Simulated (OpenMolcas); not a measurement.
# A workflow on BOF (fluoro(oxo)borane)

We compute the energy (UHF/cc-pVTZ), then a single-point energy (CASSCF(4,4)/cc-pVTZ), then the energy (CASPT2(4,4)/cc-pVTZ), then a single-point energy, then a single-point energy (SC-NEVPT2(4,4)/cc-pVTZ), then the energy, then a single-point energy (MC-PDFT[tPBE](4,4)/cc-pVTZ) of BOF (fluoro(oxo)borane). 

Program for the calculation: OpenMolcas 26.06.

### 1 The system as given

BOF has 3 atoms, charge 0, and is taken as a singlet. SMILES: `O=BF`. The O1–B2 distance was set to 2.653 Å, away from the relaxed value. At this shape a bond of the SMILES string is far longer than usual.

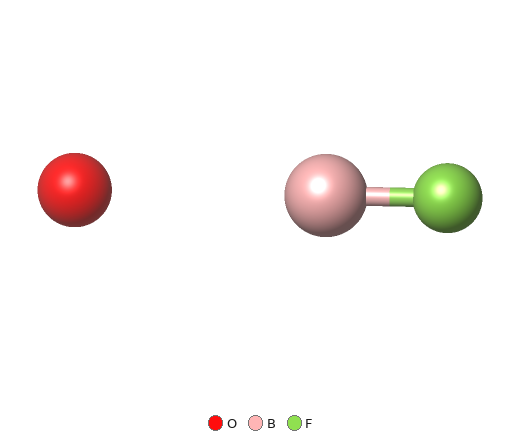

The structure, seen from a chosen angle (oxygen red, boron pink, fluorine green).

### 2 The energy at UHF/cc-pVTZ (run 1)

input.xyz reads:

```xyz
3

O      2.138439    -1.229288     1.043890
B      0.020300    -0.011600     0.009900
F     -1.003400     0.576800    -0.489800
```

step1.input reads:

```
>>> EXPORT MOLCAS_PRINT=2

&GATEWAY
  BasLib
  $CurrDir
  Coord
  input.xyz
  Basis
  cc-pVTZ
  Group
  NoSym

&SEWARD

&SCF
  UHF
  Scramble
  0.25
  PrOrbitals
  1 2
```

The basis set cc-pVTZ is read from a file made from the Basis Set Exchange's data (not shown).

Run with:

```console
$ export MOLCAS_MEM=1860
$ pymolcas step1.input > step1.log
```

What it wrote:

```text
--- Start Module: gateway ---
[...]
--- Stop Module: gateway /rc=_RC_ALL_IS_WELL_ ---
--- Start Module: seward ---
[...]
      Basis functions           90
--- Stop Module: seward /rc=_RC_ALL_IS_WELL_ ---
[...]
--- Start Module: scf ---
[...]
       Convergence after  44 Iterations
[...]
::    Total SCF energy                               -198.9265288182
[...]
      Total spin, S                                     0.6413952925
[...]
      Total electronic charge=   22.000000
      Total            charge=   -0.000000
[...]
      Dipole Moment (debye):
      Origin of the operator (angstrom)=    0.3340   -0.1920    0.1630
                   X= -7.3698E-01               Y=  4.2361E-01               Z= -3.5974E-01           Total=  9.2304E-01
      Quadrupole Moment (debye*angstrom):
[...]
--- Stop Module: scf /rc=_RC_ALL_IS_WELL_ ---
[...]
```

Wall time 16 s (1 thread of Arm Neoverse V1, shared host); peak memory 0.49 GiB.

### 3 A single-point energy at CASSCF(4,4)/cc-pVTZ (run 2)

input.xyz is that of step 2.

step2.inp reads:

```
&GATEWAY
 BASLIB
 $CurrDir
 COORD
 input.xyz
 BASIS
 cc-pVTZ
 GROUP
 NoSym

&SEWARD

&RASSCF
 FILEORB
 $CurrDir/step1.UnaOrb
 SPIN
 1
 NACTEL
 4 0 0
 INACTIVE
 9
 RAS2
 4
 ORBLISTING
 NoCore
 ORBAPPEAR
 Compact
```

The basis set cc-pVTZ is read from a file made from the Basis Set Exchange's data (not shown).

Run with:

```console
$ export MOLCAS_MEM=1860
$ pymolcas step2.inp > step2.log
```

What it wrote:

```text
--- Start Module: gateway ---
[...]
--- Stop Module: gateway /rc=_RC_ALL_IS_WELL_ ---
--- Start Module: seward ---
[...]
      Basis functions           90
--- Stop Module: seward /rc=_RC_ALL_IS_WELL_ ---
[...]
--- Start Module: rasscf ---
[...]
      Number of active orbitals                  4
[...]
      Spin quantum number                      0.0
[...]
      Active orbitals                            4
[...]
      Number of CSFs                            20
[...]
      Number of root(s) required                 1
[...]
      Convergence after 12 iterations
[...]
      printout of CI-coefficients larger than  0.05 for root  1
      energy=    -198.898964
      conf/sym  1111     Coeff  Weight
             1  2200  -0.80341 0.64547
             6  2020   0.54551 0.29759
            10  udud  -0.12407 0.01539
            14  0202   0.14506 0.02104
            15  uudd   0.09161 0.00839
            20  0022  -0.10453 0.01093
      Natural orbitals and occupation numbers for root  1
      sym 1:   1.910837   1.357405   0.642250   0.089507
      ************************************************************************************************************************
      *                                                    Final results                                                     *
[...]
::    RASSCF root number  1 Total energy:   -198.89896351
[...]
      Total electronic charge=   22.000000
      Total            charge=   -0.000000
[...]
      Dipole Moment (debye):
      Origin of the operator (angstrom)=    0.3340   -0.1920    0.1630
                   X= -8.4668E-01               Y=  4.8658E-01               Z= -4.1384E-01           Total=  1.0606E+00
      Quadrupole Moment (debye*angstrom):
[...]
--- Stop Module: rasscf /rc=_RC_ALL_IS_WELL_ ---
[...]
```

It took 8.4 s on 1 thread of Arm Neoverse V1, shared host; peak memory 0.49 GiB.

### 4 A single-point energy at CASPT2(4,4)/cc-pVTZ (run 3)

input.xyz is that of step 3.

step3.input reads:

```
* BFO CASPT2

&GATEWAY
 BASLIB=$CurrDir
 COORD=input.xyz
 BASIS=cc-pVTZ
 GROUP=NoSym

&SEWARD

&RASSCF
 FILEORB=$CurrDir/step2.RasOrb
 SPIN=1
 NACTEL=4 0 0
 INACTIVE=9
 RAS2=4
 ORBLISTING=NoCore
 ORBAPPEAR=Compact

&CASPT2
 IPEA=0.25
 IMAGINARY=0.1
 FROZEN=3
```

The basis set cc-pVTZ is read from a file made from the Basis Set Exchange's data (not shown).

Run with:

```console
$ export MOLCAS_MEM=1860
$ pymolcas step3.input > step3.log
```

What it wrote:

```text
--- Start Module: gateway ---
[...]
--- Stop Module: gateway /rc=_RC_ALL_IS_WELL_ ---
[...]
      Basis functions           90
[...]
--- Start Module: rasscf ---
[...]
      Number of active orbitals                  4
[...]
      Spin quantum number                      0.0
[...]
      Active orbitals                            4
[...]
      Number of CSFs                            20
[...]
      Number of root(s) required                 1
[...]
      Convergence after  4 iterations
[...]
      printout of CI-coefficients larger than  0.05 for root  1
      energy=    -198.898964
      conf/sym  1111     Coeff  Weight
             1  2200  -0.80341 0.64547
             6  2020   0.54551 0.29758
            10  udud  -0.12407 0.01539
            14  0202   0.14506 0.02104
            15  uudd   0.09161 0.00839
            20  0022  -0.10453 0.01093
      Natural orbitals and occupation numbers for root  1
      sym 1:   1.910837   1.357409   0.642247   0.089507
      ************************************************************************************************************************
      *                                                    Final results                                                     *
[...]
::    RASSCF root number  1 Total energy:   -198.89896351
[...]
      Total electronic charge=   22.000000
      Total            charge=   -0.000000
[...]
      Dipole Moment (debye):
      Origin of the operator (angstrom)=    0.3340   -0.1920    0.1630
                   X= -8.4682E-01               Y=  4.8668E-01               Z= -4.1385E-01           Total=  1.0608E+00
      Quadrupole Moment (debye*angstrom):
[...]
      E2 (Variational):          -0.4783518263
      Total energy:            -199.3773153395
[...]
      Reference weight:           0.90333
[...]
::    CASPT2 Root  1     Total energy:   -199.37731534
[...]
```

Wall time 6.9 s (1 thread of Arm Neoverse V1, shared host); peak memory 0.49 GiB.

### 5 The energy at CASPT2[IPEA 0](4,4)/cc-pVTZ (run 4)

input.xyz is that of step 4.

step4.input reads:

```
&GATEWAY
BasLib=$CurrDir
Coord=input.xyz
Basis=cc-pVTZ
Group=NoSym
&SEWARD
&RASSCF
FileOrb=$CurrDir/step2.RasOrb
Spin=1
Nactel=4 0 0
Inactive=9
Ras2=4
OrbListing=NoCore
OrbAppear=Compact
&CASPT2
IPEA=0
Imaginary=0.1
Frozen=3
```

The basis set cc-pVTZ is read from a file made from the Basis Set Exchange's data (not shown).

Run with:

```console
$ export MOLCAS_MEM=1860
$ pymolcas step4.input > step4.log
```

What it wrote:

```text
--- Start Module: gateway ---
[...]
--- Stop Module: gateway /rc=_RC_ALL_IS_WELL_ ---
[...]
      Basis functions           90
[...]
--- Start Module: rasscf ---
[...]
      Number of active orbitals                  4
[...]
      Spin quantum number                      0.0
[...]
      Active orbitals                            4
[...]
      Number of CSFs                            20
[...]
      Number of root(s) required                 1
[...]
      Convergence after  4 iterations
[...]
      printout of CI-coefficients larger than  0.05 for root  1
      energy=    -198.898964
      conf/sym  1111     Coeff  Weight
             1  2200  -0.80341 0.64547
             6  2020   0.54551 0.29758
            10  udud  -0.12407 0.01539
            14  0202   0.14506 0.02104
            15  uudd   0.09161 0.00839
            20  0022  -0.10453 0.01093
      Natural orbitals and occupation numbers for root  1
      sym 1:   1.910837   1.357409   0.642247   0.089507
      ************************************************************************************************************************
      *                                                    Final results                                                     *
[...]
::    RASSCF root number  1 Total energy:   -198.89896351
[...]
      Total electronic charge=   22.000000
      Total            charge=   -0.000000
[...]
      Dipole Moment (debye):
      Origin of the operator (angstrom)=    0.3340   -0.1920    0.1630
                   X= -8.4682E-01               Y=  4.8668E-01               Z= -4.1385E-01           Total=  1.0608E+00
      Quadrupole Moment (debye*angstrom):
[...]
      E2 (Variational):          -0.4831128361
      Total energy:            -199.3820763493
[...]
      Reference weight:           0.89997
[...]
::    CASPT2 Root  1     Total energy:   -199.38207635
[...]
```

Wall time 6.9 s (1 thread of Arm Neoverse V1, shared host); peak memory 0.49 GiB.

### 6 A single-point energy at SC-NEVPT2(4,4)/cc-pVTZ (run 5)

input.xyz is that of step 5.

step5.input reads:

```
>>> EXPORT MOLCAS_PRINT=2
&GATEWAY
BasLib
$CurrDir
Coord
input.xyz
Basis
cc-pVTZ
Group
NoSym
&SEWARD
&RASSCF
FileOrb
$CurrDir/step2.RasOrb
Spin
1
Nactel
4 0 0
Inactive
9
Ras2
4
OrbListing
NoCore
OrbAppear
Compact
&CASPT2
SC-NEVPT2
Frozen
3
```

The basis set cc-pVTZ is read from a file made from the Basis Set Exchange's data (not shown).

Run with:

```console
$ export MOLCAS_MEM=1860
$ pymolcas step5.input > step5.log
```

What it wrote:

```text
--- Start Module: gateway ---
[...]
--- Stop Module: gateway /rc=_RC_ALL_IS_WELL_ ---
[...]
      Basis functions           90
[...]
      Number of active orbitals                  4
[...]
      Spin quantum number                      0.0
[...]
      Active orbitals                            4
[...]
      Number of CSFs                            20
[...]
      Number of root(s) required                 1
[...]
      Convergence after  4 iterations
[...]
      printout of CI-coefficients larger than  0.05 for root  1
      energy=    -198.898964
      conf/sym  1111     Coeff  Weight
             1  2200  -0.80341 0.64547
             6  2020   0.54551 0.29758
            10  udud  -0.12407 0.01539
            14  0202   0.14506 0.02104
            15  uudd   0.09161 0.00839
            20  0022  -0.10453 0.01093
      Natural orbitals and occupation numbers for root  1
      sym 1:   1.910837   1.357409   0.642247   0.089507
      ************************************************************************************************************************
      *                                                    Final results                                                     *
[...]
::    RASSCF root number  1 Total energy:   -198.89896351
[...]
      Total electronic charge=   22.000000
      Total            charge=   -0.000000
[...]
      Dipole Moment (debye):
      Origin of the operator (angstrom)=    0.3340   -0.1920    0.1630
                   X= -8.4682E-01               Y=  4.8668E-01               Z= -4.1385E-01           Total=  1.0608E+00
      Quadrupole Moment (debye*angstrom):
[...]
      E2 (Variational):          -0.4682492039
[...]
      E2 (Variational):          -0.4679989942
      Total energy:            -199.3669625074
[...]
      Reference weight:           0.91024
[...]
::    SC-NEVPT2 Root  1     Total energy:   -199.36696251
[...]
```

Run time: 6.6 s. Hardware: 1 thread of Arm Neoverse V1, shared host; peak memory 0.49 GiB.

### 7 A single-point energy at PC-NEVPT2(4,4)/cc-pVTZ (run 6)

input.xyz is that of step 6.

step6.input reads:

```
&GATEWAY
  BasLib=$CurrDir
  Coord=input.xyz
  Basis=cc-pVTZ
  Group=NoSym

&SEWARD

&RASSCF
  FileOrb=$CurrDir/step2.RasOrb
  Spin=1
  Nactel=4 0 0
  Inactive=9
  Ras2=4
  OrbListing=NoCore
  OrbAppear=Compact

&CASPT2
  PC-NEVPT2
  Frozen=3
```

The basis set cc-pVTZ is read from a file made from the Basis Set Exchange's data (not shown).

Run with:

```console
$ export MOLCAS_MEM=1860
$ pymolcas step6.input > step6.log
```

What it wrote:

```text
--- Start Module: gateway ---
[...]
--- Stop Module: gateway /rc=_RC_ALL_IS_WELL_ ---
[...]
      Basis functions           90
[...]
      Number of active orbitals                  4
[...]
      Spin quantum number                      0.0
[...]
      Active orbitals                            4
[...]
      Number of CSFs                            20
[...]
      Number of root(s) required                 1
[...]
      Convergence after  4 iterations
[...]
      printout of CI-coefficients larger than  0.05 for root  1
      energy=    -198.898964
      conf/sym  1111     Coeff  Weight
             1  2200  -0.80341 0.64547
             6  2020   0.54551 0.29758
            10  udud  -0.12407 0.01539
            14  0202   0.14506 0.02104
            15  uudd   0.09161 0.00839
            20  0022  -0.10453 0.01093
      Natural orbitals and occupation numbers for root  1
      sym 1:   1.910837   1.357409   0.642247   0.089507
      ************************************************************************************************************************
      *                                                    Final results                                                     *
[...]
::    RASSCF root number  1 Total energy:   -198.89896351
[...]
      Total electronic charge=   22.000000
      Total            charge=   -0.000000
[...]
      Dipole Moment (debye):
      Origin of the operator (angstrom)=    0.3340   -0.1920    0.1630
                   X= -8.4682E-01               Y=  4.8668E-01               Z= -4.1385E-01           Total=  1.0608E+00
      Quadrupole Moment (debye*angstrom):
[...]
      E2 (Variational):          -0.4682492039
[...]
      E2 (Variational):          -0.4679989942
      Total energy:            -199.3669625074
[...]
      Reference weight:           0.91024
[...]
::    PC-NEVPT2 Root  1     Total energy:   -199.36721272
[...]
```

Wall time 6.6 s (1 thread of Arm Neoverse V1, shared host); peak memory 0.49 GiB.

### 8 A single-point energy at MC-PDFT[tPBE](4,4)/cc-pVTZ (run 7)

input.xyz is that of step 7.

step7.input reads:

```
* BFO MC-PDFT
&GATEWAY
BASLIB=$CurrDir
COORD=input.xyz
BASIS=cc-pVTZ
GROUP=NoSym
&SEWARD
&RASSCF
FILEORB=$CurrDir/step2.RasOrb
SPIN=1
NACTEL=4 0 0
INACTIVE=9
RAS2=4
ORBLISTING=NoCore
ORBAPPEAR=Compact
&MCPDFT
KSDFT=T:PBE
```

The basis set cc-pVTZ is read from a file made from the Basis Set Exchange's data (not shown).

Run with:

```console
$ export MOLCAS_MEM=1860
$ pymolcas step7.input > step7.log
```

What it wrote:

```text
--- Start Module: gateway ---
[...]
--- Stop Module: gateway /rc=_RC_ALL_IS_WELL_ ---
[...]
      Basis functions           90
[...]
--- Start Module: rasscf ---
[...]
      Number of active orbitals                  4
[...]
      Spin quantum number                      0.0
[...]
      Active orbitals                            4
[...]
      Number of CSFs                            20
[...]
      Number of root(s) required                 1
[...]
      Convergence after  4 iterations
[...]
      printout of CI-coefficients larger than  0.05 for root  1
      energy=    -198.898964
      conf/sym  1111     Coeff  Weight
             1  2200  -0.80341 0.64547
             6  2020   0.54551 0.29758
            10  udud  -0.12407 0.01539
            14  0202   0.14506 0.02104
            15  uudd   0.09161 0.00839
            20  0022  -0.10453 0.01093
      Natural orbitals and occupation numbers for root  1
      sym 1:   1.910837   1.357409   0.642247   0.089507
      ************************************************************************************************************************
      *                                                    Final results                                                     *
[...]
::    RASSCF root number  1 Total energy:   -198.89896351
[...]
      Total electronic charge=   22.000000
      Total            charge=   -0.000000
[...]
      Dipole Moment (debye):
      Origin of the operator (angstrom)=    0.3340   -0.1920    0.1630
                   X= -8.4682E-01               Y=  4.8668E-01               Z= -4.1385E-01           Total=  1.0608E+00
      Quadrupole Moment (debye*angstrom):
[...]
--- Stop Module: rasscf /rc=_RC_ALL_IS_WELL_ ---
[...]
--- Start Module: mcpdft ---
[...]
::    MCPDFT root number  1 Total energy:   -199.50345389
--- Stop Module: mcpdft /rc=_RC_ALL_IS_WELL_ ---
[...]
```

Run time: 6.6 s. Hardware: 1 thread of Arm Neoverse V1, shared host; peak memory 0.49 GiB.

### 9 Results

| quantity | value |
| --- | --- |
| run 1, UHF/cc-pVTZ: total energy | -198.92653 Eh |
| run 1, UHF/cc-pVTZ: dipole moment | 0.92 D |
| run 1, UHF/cc-pVTZ: HOMO energy | -11.19 eV |
| run 1, UHF/cc-pVTZ: LUMO energy | 2.21 eV |
| run 1, UHF/cc-pVTZ: HOMO–LUMO gap | 13.41 eV |
| run 1, UHF/cc-pVTZ: ⟨S²⟩ | 1.053 |
| run 2, CASSCF(4,4)/cc-pVTZ: total energy | -198.89896 Eh |
| run 2, CASSCF(4,4)/cc-pVTZ: dipole moment (CASSCF density) | 1.06 D |
| run 3, CASPT2(4,4)/cc-pVTZ: total energy | -199.37732 Eh |
| run 3, CASPT2(4,4)/cc-pVTZ: dipole moment (CASSCF density) | 1.06 D |
| run 4, CASPT2[IPEA 0](4,4)/cc-pVTZ: total energy | -199.38208 Eh |
| run 4, CASPT2[IPEA 0](4,4)/cc-pVTZ: dipole moment (CASSCF density) | 1.06 D |
| run 5, SC-NEVPT2(4,4)/cc-pVTZ: total energy | -199.36696 Eh |
| run 5, SC-NEVPT2(4,4)/cc-pVTZ: dipole moment (CASSCF density) | 1.06 D |
| run 6, PC-NEVPT2(4,4)/cc-pVTZ: total energy | -199.36721 Eh |
| run 6, PC-NEVPT2(4,4)/cc-pVTZ: dipole moment (CASSCF density) | 1.06 D |
| run 7, MC-PDFT[tPBE](4,4)/cc-pVTZ: total energy | -199.50345 Eh |
| run 7, MC-PDFT[tPBE](4,4)/cc-pVTZ: dipole moment (CASSCF density) | 1.06 D |

⟨S²⟩ (run 1, UHF/cc-pVTZ) is 1.05 where a pure singlet has 0.00: the reference is spin-contaminated. Mulliken charges (run 2, CASSCF(4,4)/cc-pVTZ) run from -0.14 on F3 to +0.19 on B2; they depend strongly on the basis. Mulliken charges (run 4, CASPT2[IPEA 0](4,4)/cc-pVTZ) of the CASSCF density run from -0.14 on F3 to +0.19 on B2; they depend strongly on the basis. Mulliken charges (run 5, SC-NEVPT2(4,4)/cc-pVTZ) of the CASSCF density run from -0.14 on F3 to +0.19 on B2. Mulliken charges (run 6, PC-NEVPT2(4,4)/cc-pVTZ) of the CASSCF density run from -0.14 on F3 to +0.19 on B2. Mulliken charges (run 7, MC-PDFT[tPBE](4,4)/cc-pVTZ) of the CASSCF density run from -0.14 on F3 to +0.19 on B2; they depend strongly on the basis.
